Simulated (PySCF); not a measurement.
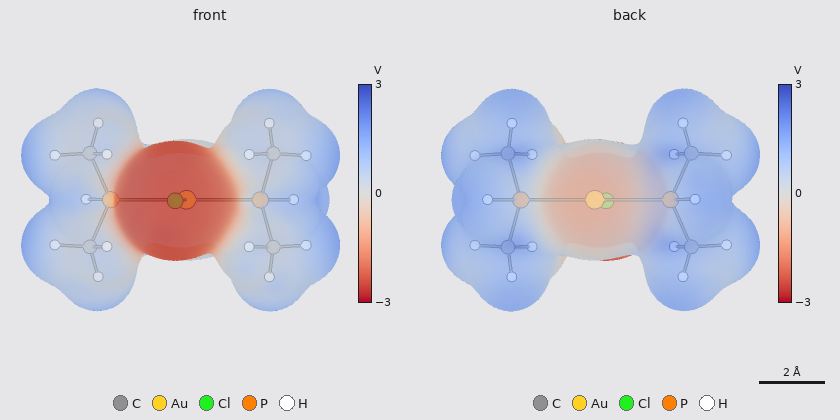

C4H14AuClP2 (SMILES C[PH](C)->[Au]([Cl])<-[PH](C)C). The molecular electrostatic potential painted on the density surface at 0.004 e/bohr³, seen from the front and from behind; the colour scale runs from red (negative) to blue (positive).

Geometry: B3LYP-D3(BJ)/def2-SVP; core potentials replace the inner electrons of Au.

Method: Gaussian-basis quantum chemistry of an isolated molecule with PySCF, energy and nuclear gradient, functional PBE0 in PySCF 2.14.0.

```yaml
atoms:
  - { symbol: C, position_ang: [1.4991, -0.9844, -2.0329] }
  - { symbol: C, position_ang: [2.3399, 0.7492, 0.1308] }
  - { symbol: C, position_ang: [-3.8518, -0.8737, -0.0439] }
  - { symbol: C, position_ang: [-3.0129, 0.8572, 2.1223] }
  - { symbol: Au, position_ang: [-0.5173, -1.0491, 0.7413] }
  - { symbol: Cl, position_ang: [-1.0696, 1.2374, -0.8722] }
  - { symbol: P, position_ang: [1.6251, -0.9023, -0.2079] }
  - { symbol: P, position_ang: [-2.7527, -0.8137, 1.4197] }
  - { symbol: H, position_ang: [2.4611, -0.7496, -2.5121] }
  - { symbol: H, position_ang: [0.7328, -0.2391, -2.3015] }
  - { symbol: H, position_ang: [1.1602, -1.9834, -2.3420] }
  - { symbol: H, position_ang: [2.6803, -1.8000, 0.1015] }
  - { symbol: H, position_ang: [1.5592, 1.4670, -0.1700] }
  - { symbol: H, position_ang: [3.2646, 0.9109, -0.4426] }
  - { symbol: H, position_ang: [2.5413, 0.8587, 1.2059] }
  - { symbol: H, position_ang: [-3.3818, -1.6779, 2.3537] }
  - { symbol: H, position_ang: [-3.4191, -0.1535, -0.7574] }
  - { symbol: H, position_ang: [-3.8351, -1.8801, -0.4859] }
  - { symbol: H, position_ang: [-4.8835, -0.5960, 0.2182] }
  - { symbol: H, position_ang: [-2.4580, 0.9593, 3.0658] }
  - { symbol: H, position_ang: [-2.5944, 1.5511, 1.3751] }
  - { symbol: H, position_ang: [-4.0810, 1.0589, 2.2915] }
```

Question: Where is the surface potential most negative and most positive?

Answer: The most negative region (about −2.5 V) lies over Cl6, the most positive (about +1.5 V) over P7 and P8.

Question: What dipole moment does the calculation give?

Answer: Its dipole moment is 4.55 D.

Cost: the PySCF run behind this (22 atoms in its input) took 29 s on 8 threads of Intel Xeon 6975P-C (Granite Rapids). The host was shared with other jobs, which can slow a run.
